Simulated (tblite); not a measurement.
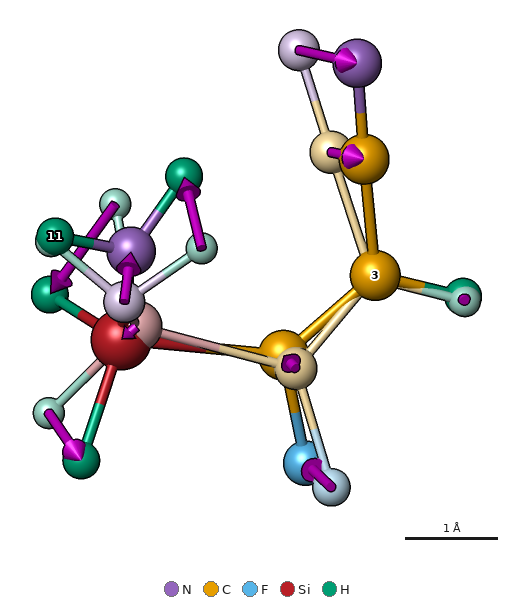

This is a relaxation of C3H5FN2Si. The starting structure is drawn faded, the final one solid; purple arrows show the displacements, at their true length. The two geometries are superimposed by the best rigid fit.

The picture is a ball-and-stick view, seen from a free direction.

These are results of tblite 0.8.0, GFN2-xTB geometry optimisation, gas phase, not measurements. 

What did the optimiser do to the structure, and how much energy did it gain?

Over 120 geometry steps the energy falls by 16.9 kcal/mol. The atom that moves furthest after the best rigid fit is an H atom (1.34 Å). By element the largest moves are H 1.34 Å, N 1.20 Å, F 0.86 Å, C 0.68 Å, Si 0.22 Å. Some distances before and after: N–Si 1.799 → 1.712 Å, H–N 1.061 → 1.009 Å, C–C 1.449 → 1.400 Å, C–Si 1.862 → 1.907 Å. Among the angles between lasting bonds that change: Si–N–H 104.0° → 120.4°, Si–N–H 104.6° → 118.7°, N–Si–H 104.9° → 118.6°. Among other motions, groups turn about C–Si by about 65°.

Timing: the GFN2-xTB geometry optimisation behind this (12 atoms in its input) took 1.1 s (wall time) on one thread of Arm Neoverse N1, with a peak memory of 0.18 GiB. The host was shared with other jobs, which can slow a run.
